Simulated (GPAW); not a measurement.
## Screening of a field by black arsenene monolayer

Aim: the dipole that a field along the normal induces in black arsenene monolayer.

Main program and level: GPAW 26.7.0; GPAW, PAW setups; layer in a repeated cell with vacuum, relaxation of atoms and in-plane cell, in the first sound run; inputs show where later runs differ.

## 1. The starting structure

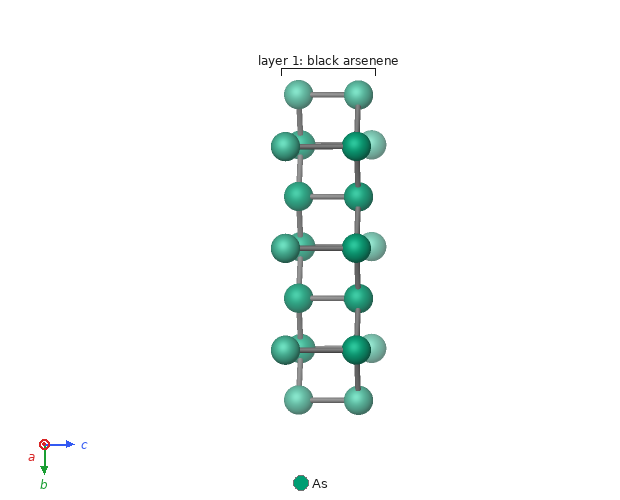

The cell as given, from the side, with the c axis across the page (arsenic teal). 1×2×1 cells are drawn. Some periodic images of atoms are drawn too.

The cell holds 4 atoms: 4 As. Its edges and angles: a = 4.750 Å, b = 3.680 Å, c = 20.480 Å, α = 90.0°, β = 90.0°, γ = 90.0°. Vacuum lies along c.

## 2. Relaxing the atoms

The atoms are relaxed first, since the surface dipole, and with it the work function, follows the positions of the outer layers.

run.py

```python
import json
import numpy as np
from ase import Atoms
from ase.filters import FrechetCellFilter
from ase.optimize import BFGS
from gpaw import GPAW, PW

slab = Atoms(
    ['As', 'As', 'As', 'As'],
    positions=[
        [0.42750, 0.00000, 9.00000],
        [1.94750, 1.84000, 9.10000],
        [4.32250, 0.00000, 11.48000],
        [2.80250, 1.84000, 11.38000]],
    cell=[[4.75, 0.0, 0.0], [0.0, 3.68, 0.0], [0.0, 0.0, 20.48]],
    pbc=[True, True, True])

slab.calc = GPAW(mode=PW(600), xc='PBE', kpts={'size': (6, 8, 1), 'gamma': True},
                 occupations={'name': 'fermi-dirac', 'width': 0.05}, nbands='160%',
                 convergence={'density': 1e-05}, maxiter=200,
                 symmetry={'tolerance': 1e-3}, txt='slab.txt')
result = {}
# The in-plane cell is free; stress needs a cell that repeats along all three vectors
path = []
opt = BFGS(FrechetCellFilter(slab, mask=[1, 1, 0, 0, 0, 1]), maxstep=0.2)
opt.attach(lambda: path.append((slab.get_potential_energy(), slab.positions.tolist(), slab.get_forces().tolist())))
result['relaxed'] = bool(opt.run(fmax=0.02, steps=45))
result['path'] = path
result['cell'] = slab.cell.tolist()
print('in-plane lattice', slab.cell.cellpar().round(4)[[0, 1, 5]])
energy = slab.get_potential_energy()
fermi = slab.calc.get_fermi_level()
v = slab.calc.get_electrostatic_potential().mean((0, 1)) - fermi
n = slab.calc.get_pseudo_density().mean((0, 1))
L = slab.cell[2, 2]
z = np.arange(len(v)) * L / len(v)
low, high = slab.positions[:, 2].min(), slab.positions[:, 2].max()
below, above = np.interp([low - 6.8, high + 6.8], z, v)
slopes = [np.interp(x, z, np.gradient(v, z)) for x in (low - 6.8, high + 6.8)]
eps = np.array([[slab.calc.get_eigenvalues(k, s) for k in range(len(slab.calc.get_ibz_k_points()))]
                for s in range(slab.calc.get_number_of_spins())]) - fermi
top, bottom = eps[eps < 0].max(), eps[eps > 0].min()
dipole = slab.get_dipole_moment()[2]
print(f'energy {energy:.4f} eV, Fermi level {fermi:.4f} eV, dipole {dipole:.5f} e A')
print(f'potential 6.8 A off the faces, from the Fermi level: lower {below:.4f} eV, upper {above:.4f} eV')
print(f'slope of the potential there: lower {slopes[0]:.5f}, upper {slopes[1]:.5f} eV/A')
print(f'nearest levels on the mesh: {top:.4f} and {bottom:.4f} eV')
print('magnetic moment', round(slab.get_magnetic_moment(), 3))
result.update(energy=energy, fermi=fermi, dipole=dipole, below=below, above=above, slopes=slopes, edges=[top, bottom],
              z=z.tolist(), v=v.tolist(), n=n.tolist(), positions=slab.positions.tolist(),
              forces=slab.get_forces(apply_constraint=False).tolist(), moments=slab.get_magnetic_moments().tolist())
json.dump(result, open('result.json', 'w'))
```

The run is started by

```console
OMP_NUM_THREADS=1 OPENBLAS_NUM_THREADS=1 python run.py
```

The program printed:

```text
Step          Energy          fmax
BFGS:    0      -18.116470        1.854773
BFGS:    1      -18.298631        1.313516
BFGS:    2      -18.479937        0.232375
BFGS:    3      -18.483010        0.166078
BFGS:    4      -18.485255        0.147185
BFGS:    5      -18.486414        0.108227
BFGS:    6      -18.486897        0.074572
BFGS:    7      -18.487262        0.059092
BFGS:    8      -18.487772        0.054498
BFGS:    9      -18.488083        0.030715
BFGS:   10      -18.488180        0.020391
BFGS:   11      -18.488202        0.022702
BFGS:   12      -18.488225        0.027795
BFGS:   13      -18.488279        0.034790
BFGS:   14      -18.488378        0.039475
BFGS:   15      -18.488533        0.035414
BFGS:   16      -18.488631        0.020243
BFGS:   17      -18.488677        0.012930
in-plane lattice [ 4.7514  3.687  90.    ]
energy -18.4887 eV, Fermi level -1.5881 eV, dipole -0.00009 e A
potential 6.8 A off the faces, from the Fermi level: lower 4.2358 eV, upper 4.2358 eV
slope of the potential there: lower -0.00002, upper 0.00002 eV/A
nearest levels on the mesh: -0.4474 and 0.4065 eV
magnetic moment 0.0
```

It took 11 min on 1 thread of Arm Neoverse V2, shared host; peak memory 0.46 GiB.

This step gave:

```yaml
dipole_along_the_normal: -9.46e-5 e·Å
levels_nearest_the_fermi_level_on_the_mesh: -0.4474, 0.4065 eV from the Fermi level
```

Electrostatic potential energy of an electron (without an applied field's), less the Fermi level, planar mean against z:

```
z (Å)  electrostatic potential energy of an electron (without an applied field's), less the Fermi level, planar mean (eV)
    0                                                                                                                4.24
    2                                                                                                                4.24
    4                                                                                                                4.24
    6                                                                                                                4.23
    8                                                                                                                1.53
   10                                                                                                             -0.0886
   12                                                                                                               -5.77
   14                                                                                                                4.20
   16                                                                                                                4.24
   18                                                                                                                4.24
   20                                                                                                                4.24
```

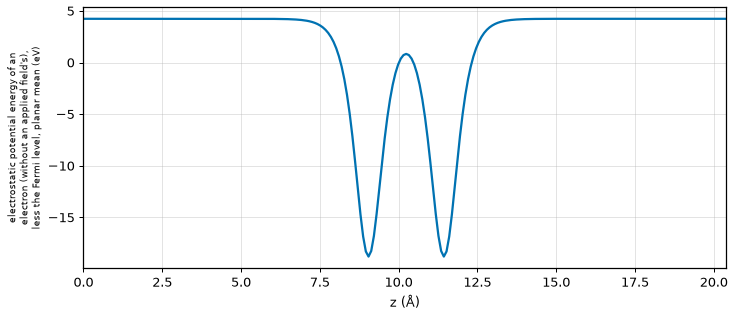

Electrostatic potential energy of an electron (without an applied field's), less the Fermi level, planar mean against z.

The pseudo valence density, planar mean oscillates, so the rows of the table below give means over windows of 1.02 Å about each position, cut where the curve ends. Its maxima inside the range that stand out by 2 % of the span (Å: e/Å³): 8.5: 0.319, 9.6: 0.305, 10.9: 0.305, 11.9: 0.319. Its minima: 9.0: 0.165, 10.2: 0.171, 11.4: 0.165.

Table of pseudo valence density, planar mean by z; means over each step:

```
z (Å)  pseudo valence density, planar mean (e/Å³)
 4.59                                      9.4e-6
 5.61                                      1.8e-4
 6.63                                     0.00342
 7.65                                      0.0624
 8.67                                       0.245
 9.69                                       0.242
10.71                                       0.238
11.73                                       0.247
12.75                                      0.0767
13.77                                     0.00437
14.79                                      2.2e-4
15.81                                      1.2e-5
```

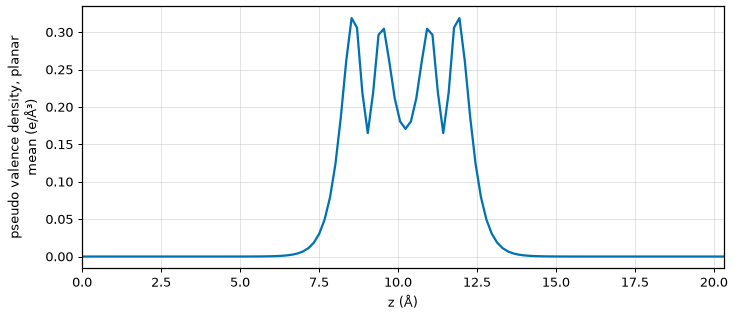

Pseudo valence density, planar mean against z.

The relaxation lowered the energy of the cell by 0.373 eV (energies extrapolated to zero smearing; the optimiser's log prints free energies). The largest force left on a free atom is 0.013 eV/Å.

## 3. Plane waves, PBE

The work function is the vacuum plateau of the electrostatic potential less the Fermi level; a dipole layer lets the two faces have plateaus of their own.

This step: GPAW, PAW setups; slab in vacuum (GPAW 26.7.0).

The cell differs from the one that the last finished run ended in (c 20.480 → 20.404 Å).

Changes to run.py since step 2:

```diff
@@ -3,4 +3,2 @@
 from ase import Atoms
-from ase.filters import FrechetCellFilter
-from ase.optimize import BFGS
 from gpaw import GPAW, PW
@@ -10,22 +8,15 @@
     positions=[
-        [0.42750, 0.00000, 9.00000],
-        [1.94750, 1.84000, 9.10000],
-        [4.32250, 0.00000, 11.48000],
-        [2.80250, 1.84000, 11.38000]],
-    cell=[[4.75, 0.0, 0.0], [0.0, 3.68, 0.0], [0.0, 0.0, 20.48]],
-    pbc=[True, True, True])
+        [0.33613, 0.00000, 9.00000],
+        [2.03879, 1.84350, 9.00001],
+        [4.41530, -0.00000, 11.40368],
+        [2.71263, 1.84350, 11.40368]],
+    cell=[[4.75142, 0.0, 0.0], [0.0, 3.687, 0.0], [0.0, 0.0, 20.4037]],
+    pbc=[True, True, False])
 
-slab.calc = GPAW(mode=PW(600), xc='PBE', kpts={'size': (6, 8, 1), 'gamma': True},
+slab.calc = GPAW(mode=PW(400), xc='PBE', kpts={'size': (6, 8, 1), 'gamma': True},
                  occupations={'name': 'fermi-dirac', 'width': 0.05}, nbands='160%',
                  convergence={'density': 1e-05}, maxiter=200,
+                 poissonsolver={'dipolelayer': 'xy'},
                  symmetry={'tolerance': 1e-3}, txt='slab.txt')
 result = {}
-# The in-plane cell is free; stress needs a cell that repeats along all three vectors
-path = []
-opt = BFGS(FrechetCellFilter(slab, mask=[1, 1, 0, 0, 0, 1]), maxstep=0.2)
-opt.attach(lambda: path.append((slab.get_potential_energy(), slab.positions.tolist(), slab.get_forces().tolist())))
-result['relaxed'] = bool(opt.run(fmax=0.02, steps=45))
-result['path'] = path
-result['cell'] = slab.cell.tolist()
-print('in-plane lattice', slab.cell.cellpar().round(4)[[0, 1, 5]])
 energy = slab.get_potential_energy()
```

The program printed:

```text
energy -18.4859 eV, Fermi level -1.5778 eV, dipole -0.00029 e A
potential 6.8 A off the faces, from the Fermi level: lower 4.2344 eV, upper 4.2364 eV
slope of the potential there: lower -0.00002, upper 0.00002 eV/A
nearest levels on the mesh: -0.4475 and 0.4066 eV
magnetic moment 0.0
```

Elapsed: 24 s, on 1 thread; peak memory 0.24 GiB.

Numbers from this step:

- dipole along the normal: -2.94e-4 e·Å
- levels nearest the Fermi level on the mesh: -0.4475, 0.4066 eV from the Fermi level
- upper work function: 4.236 eV
- lower work function: 4.234 eV
- upper ionisation energy: 4.684 eV

Electrostatic potential energy of an electron (without an applied field's), less the Fermi level, planar mean against z:

```
z (Å)  electrostatic potential energy of an electron (without an applied field's), less the Fermi level, planar mean (eV)
    0                                                                                                                4.24
    1                                                                                                                4.23
    2                                                                                                                4.23
    3                                                                                                                4.23
    4                                                                                                                4.23
    5                                                                                                                4.23
    6                                                                                                                4.23
    7                                                                                                                4.07
    8                                                                                                                1.21
    9                                                                                                               -18.6
   10                                                                                                               0.182
   11                                                                                                               -10.6
   12                                                                                                               -4.84
   13                                                                                                                3.70
   14                                                                                                                4.21
   15                                                                                                                4.23
   16                                                                                                                4.24
   17                                                                                                                4.24
   18                                                                                                                4.24
   19                                                                                                                4.24
   20                                                                                                                4.24
```

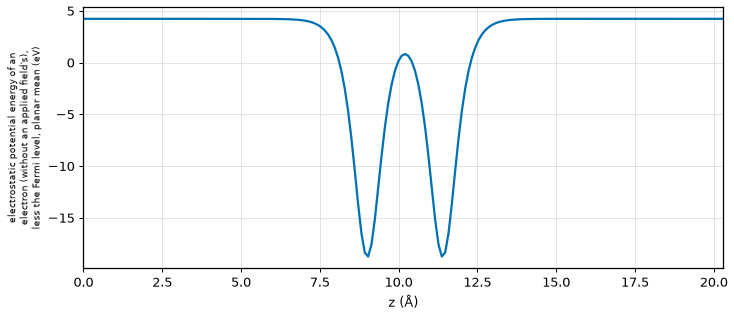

Electrostatic potential energy of an electron (without an applied field's), less the Fermi level, planar mean, plotted against z.

The pseudo valence density, planar mean oscillates, so the rows of the table below give means over windows of 0.85 Å about each position, cut where the curve ends. Its maxima inside the range that stand out by 2 % of the span (Å: e/Å³): 8.50: 0.320, 9.35: 0.297, 11.05: 0.297, 11.90: 0.320. Its minima: 8.93: 0.178, 10.20: 0.171, 11.48: 0.178.

Pseudo valence density, planar mean against z; means over each step:

```
z (Å)  pseudo valence density, planar mean (e/Å³)
 4.67                                      1.2e-5
 5.52                                      1.4e-4
 6.37                                     0.00163
 7.22                                      0.0195
 8.07                                       0.169
 8.92                                       0.243
 9.77                                       0.238
10.62                                       0.237
11.47                                       0.243
12.32                                       0.170
13.17                                      0.0198
14.02                                     0.00165
14.87                                      1.4e-4
15.72                                      1.2e-5
```

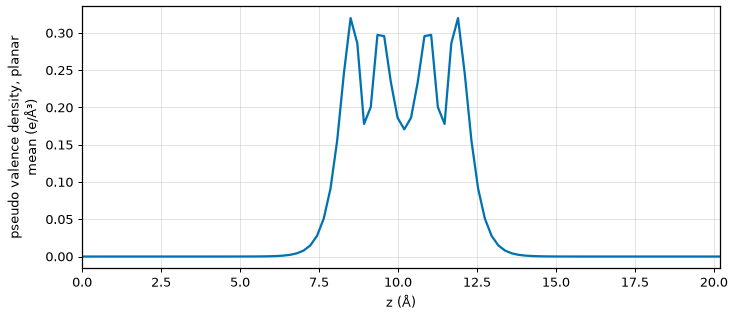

Pseudo valence density, planar mean, plotted against z.

The layer is gapped, so the Fermi level lies somewhere inside the gap, set by smearing and numerics, and these work functions are no property of the material; the band edges below the vacuum level are. The potential is flat to 2.4e-5 eV/Å where it is read, so the vacuum is wide enough.

## 4. Field on

A uniform field along the normal polarises the slab; the atoms stay fixed, so this is the electronic response alone.

Changes to run.py since step 3:

```diff
@@ -4,2 +4,3 @@
 from gpaw import GPAW, PW
+from gpaw.external import ConstantElectricField
 
@@ -19,2 +20,3 @@
                  poissonsolver={'dipolelayer': 'xy'},
+                 external=ConstantElectricField(-0.2, [0, 0, 1]),
                  symmetry={'tolerance': 1e-3}, txt='slab.txt')
```

The program printed:

```text
energy -18.4956 eV, Fermi level -1.5810 eV, dipole -0.09693 e A
potential 6.8 A off the faces, from the Fermi level: lower 3.7388 eV, upper 4.7401 eV
slope of the potential there: lower -0.00002, upper 0.00003 eV/A
nearest levels on the mesh: -0.4464 and 0.4054 eV
magnetic moment 0.0
```

The job ended after 33 s (1 thread; peak memory 0.26 GiB).

This step gave:

- dipole along the normal: -0.09693 e·Å
- levels nearest the Fermi level on the mesh: -0.4464, 0.4054 eV from the Fermi level
- potential below the slab, the applied field's own ramp left out: 3.739 eV from the Fermi level
- potential above the slab, the applied field's own ramp left out: 4.740 eV from the Fermi level

Table of electrostatic potential energy of an electron (without an applied field's), less the Fermi level, planar mean by z:

```
z (Å)  electrostatic potential energy of an electron (without an applied field's), less the Fermi level, planar mean (eV)
    0                                                                                                                4.24
    2                                                                                                                3.74
    4                                                                                                                3.74
    6                                                                                                                3.73
    8                                                                                                               0.801
   10                                                                                                               0.142
   12                                                                                                               -4.49
   14                                                                                                                4.71
   16                                                                                                                4.74
   18                                                                                                                4.74
   20                                                                                                                4.72
```

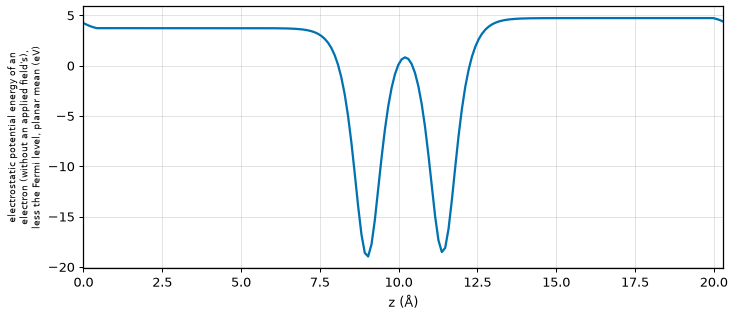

Electrostatic potential energy of an electron (without an applied field's), less the Fermi level, planar mean against z.

The dipole is now -0.0969 e Å, against -2.9e-4 in the run without a field.

## 5. In a field

Changes to run.py since step 4:

```diff
@@ -20,3 +20,3 @@
                  poissonsolver={'dipolelayer': 'xy'},
-                 external=ConstantElectricField(-0.2, [0, 0, 1]),
+                 external=ConstantElectricField(-0.1, [0, 0, 1]),
                  symmetry={'tolerance': 1e-3}, txt='slab.txt')
```

The program printed:

```text
energy -18.4883 eV, Fermi level -1.5786 eV, dipole -0.04846 e A
potential 6.8 A off the faces, from the Fermi level: lower 3.9861 eV, upper 4.4867 eV
slope of the potential there: lower -0.00002, upper 0.00003 eV/A
nearest levels on the mesh: -0.4472 and 0.4063 eV
magnetic moment 0.0
```

Run time: 33 s. Hardware: 1 thread; peak memory 0.26 GiB.

This step gave:

```
dipole along the normal                                         : -0.04846 e·Å
levels nearest the Fermi level on the mesh                      : -0.4472, 0.4063 eV from the Fermi level
potential below the slab, the applied field's own ramp left out : 3.986 eV from the Fermi level
potential above the slab, the applied field's own ramp left out : 4.487 eV from the Fermi level
```

Electrostatic potential energy of an electron (without an applied field's), less the Fermi level, planar mean against z:

```
z (Å)  electrostatic potential energy of an electron (without an applied field's), less the Fermi level, planar mean (eV)
    0                                                                                                                4.24
    2                                                                                                                3.99
    4                                                                                                                3.99
    6                                                                                                                3.98
    8                                                                                                                1.01
   10                                                                                                               0.162
   12                                                                                                               -4.67
   14                                                                                                                4.46
   16                                                                                                                4.49
   18                                                                                                                4.49
   20                                                                                                                4.48
```

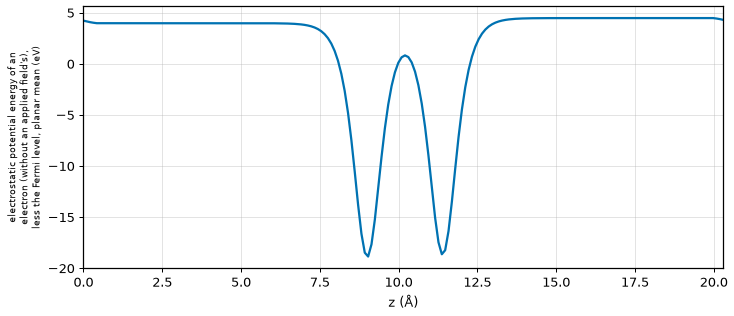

Electrostatic potential energy of an electron (without an applied field's), less the Fermi level, planar mean against z.

The dipole is now -0.0485 e Å, against -2.9e-4 in the run without a field.

(Continued in part 2 of 2.)

[Logs are printed without paths, hosts, clocks, repeated set-up lines and the standing remarks that a program may print on its own settings, such as how far it seeks lower states.]

[Hosts, paths, dates, database ids (printed as entryN), source tags and the programs' standing remarks are cut or masked in the printed files.]
